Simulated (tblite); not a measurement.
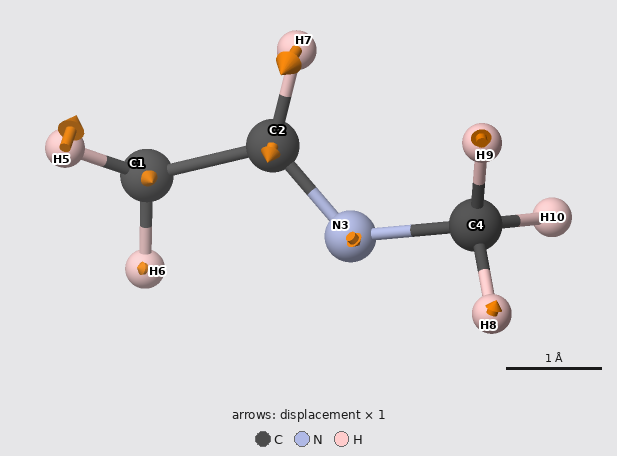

This is a relaxation of C$_{3}$H$_{6}$N (multiplicity 2). The starting structure is drawn; orange arrows show the displacements, at their true length. The two geometries are superimposed by the best rigid fit.

Style: ball-and-stick. Shown at a tilt.

All numbers below come from GFN2-xTB geometry optimisation, gas phase (tblite). 

Q: Atoms of which element are displaced furthest, and by how much?

A: Hydrogen: up to 0.52 Å, against 0.23 Å for carbon.

Q: What did the optimiser do to the structure, and how much energy did it gain?

A: H5 moves most after the best rigid fit: 0.52 Å. By element the largest moves are H 0.52 Å, C 0.23 Å, N 0.17 Å. Near-neighbour distances that change, for instance: C1–C2 1.500 → 1.373 Å, C2–N3 1.263 → 1.305 Å, N3–C4 1.445 → 1.412 Å, C4–H8 1.118 → 1.094 Å. Bond angles that change, for instance: C2–C1–H6 112.9° → 119.9°, C2–C1–H5 114.5° → 121.4°, C2–N3–C4 124.5° → 119.4°. Groups turn about N3–C4 by about 20°. The energy falls by 68.2 kJ/mol in 60 geometry steps. The run took 0.13 s on 1 thread of Arm Neoverse V2 (shared host).
